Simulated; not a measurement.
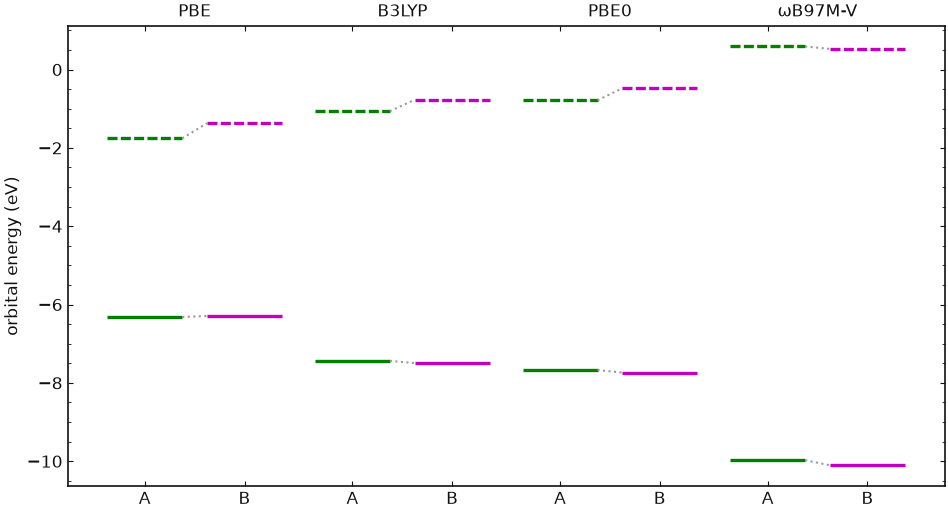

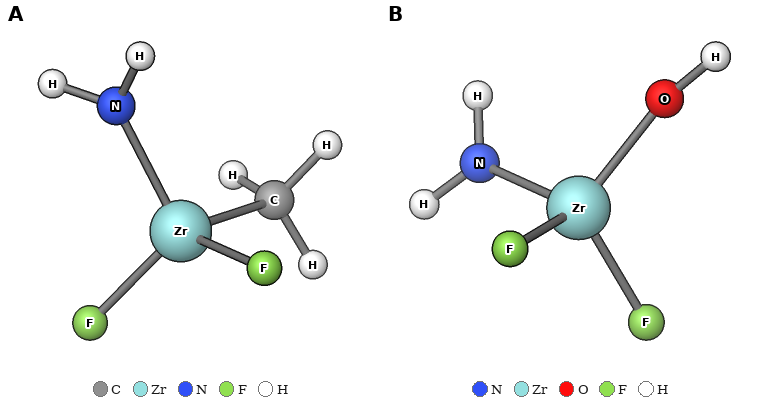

One change: A, CH₅F₂NZr (SMILES [CH3][Zr]([NH2])([F])[F]), becomes B, ZrNH₃OF₂ (SMILES [NH2][Zr]([OH])([F])[F]). CH₃ on Zr is replaced by OH. HOMO (solid) and LUMO (dashed) computed in def2-TZVPP at PBE0-D4/def2-TZVP geometries, both minima by their frequencies, gas phase. Empty levels above zero depend strongly on the basis.

**What does the change do to HOMO and LUMO?**

PBE: the HOMO rises by 0.02 eV, the LUMO rises by 0.39 eV, and the separation goes from 4.56 to 4.92 eV. B3LYP: the HOMO falls by 0.06 eV, the LUMO rises by 0.29 eV, and the separation goes from 6.37 to 6.72 eV. PBE0: the HOMO falls by 0.07 eV, the LUMO rises by 0.31 eV, and the separation goes from 6.88 to 7.26 eV. ωB97M-V: the HOMO falls by 0.13 eV, the LUMO falls by 0.06 eV, and the separation goes from 10.56 to 10.63 eV.

**Do the functionals agree on the effect?**

Not on every direction; the HOMO shift lies between −0.13 and 0.02 eV and the LUMO shift between −0.06 and 0.39 eV, while the separations themselves differ by up to 6.0 eV between functionals.

Known limits of this run: core potentials past krypton.
